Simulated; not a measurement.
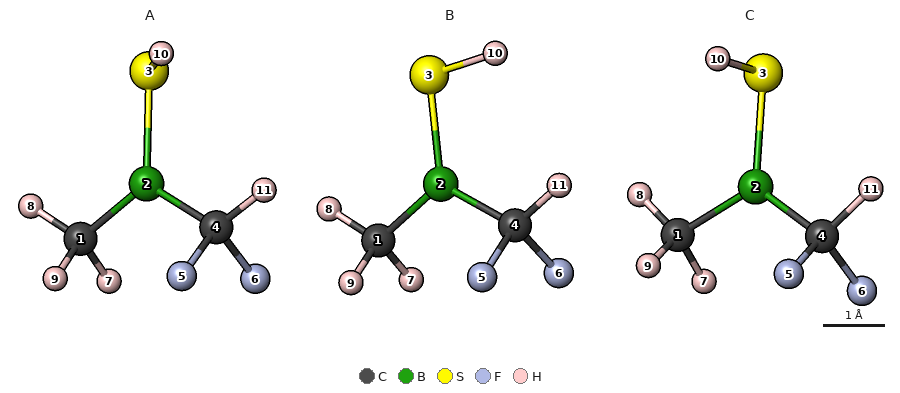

3 geometries from one relaxation of C2H5BF2S, in shuffled order. A ball-and-stick model, seen at a tilt.

The run was meant to prepare an end point of a later path (hydrogen shift) calculation, from a guessed geometry; whether the relaxed structure still is that end point isn't judged here.

These are results of RKS BLYP-D4/6-31G* in the program, not measurements. (no spin polarisation; force threshold 0.02 eV/Å; at most 50 steps)

Question: Put them in the order of the run, from the start to the converged end.

Answer: C, A, B. They are steps 0, 5, 14, at +1.278 eV, +0.402 eV relative to the last. H10 moves most after the best rigid fit: 1.29 Å. Largest moves by element: H 1.29 Å, S 0.62 Å, F 0.30 Å, B 0.26 Å, C 0.21 Å. Near-neighbour distances that change, for instance: C4–F5 1.308 → 1.399 Å, S3–H10 1.456 → 1.366 Å, B2–S3 1.888 → 1.804 Å, C1–B2 1.624 → 1.569 Å. Among the angles between lasting bonds that change: B2–C4–H11 106.1° → 118.6°, B2–S3–H10 91.4° → 99.4°, F5–C4–H11 113.4° → 107.1°. Among other motions, groups turn about B2–S3 by about 90°. Over 14 geometry steps the energy falls by 1.278 eV. The largest force component goes from 4.5 to 0.0016 eV/Å. Cost: 38 s on 2 threads of Intel(R) Xeon(R) Platinum 8259CL CPU @ 2.50GHz (Skylake/Cascade Lake), with other jobs on the host, peak memory 0.17 GiB.
